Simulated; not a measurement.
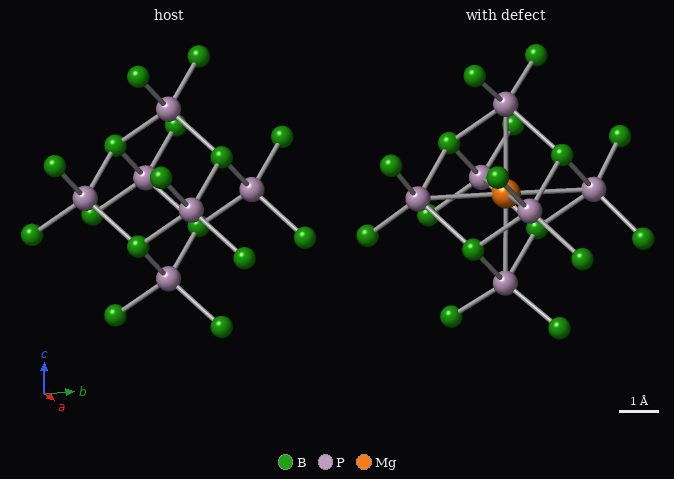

Left: perfect BP. Right: the same region with one point defect, after relaxing the atoms in a supercell of 64 sites. The picture is a ball-and-stick view of the atoms within 3.8 Å of one point, seen slightly off an axis.

Level of theory: DFT, PBEsol, PAW, plane waves. (plane-wave cutoff 420 eV; k-point mesh 1 × 1 × 1; mesh shifted by (0.25, 0.25, 0.25); collinear spin) Fermi-Dirac smearing of 0.01 eV. A uniform background neutralises the charged cell. The axes drawn are those of the host's conventional cell.

> What kind of defect was made?

An extra magnesium atom is put between the host's atoms (an interstitial).

The charge state of the cell is +1.

> What does the relaxation do around it?

The Mg atom starts with 4 B at 1.95 to 1.96 Å, 6 P at 2.26 Å around its place and ends with 4 B at 2.07 to 2.08 Å, 6 P at 2.38 Å. Of the host's atoms, a phosphorus atom moves furthest from its site, by 0.13 Å. The cell's net moment is 0.98 μB.

Limits of the set-up: the cell is charged, on a uniform background, and energies carry no finite-size correction.

Time and hardware: the PBEsol relaxation behind this (65 atoms in its input) took 9.3 s of wall time on one NVIDIA H100 GPU, with 2 threads of AMD EPYC 7R13. The machine was shared, and the program was a development build.
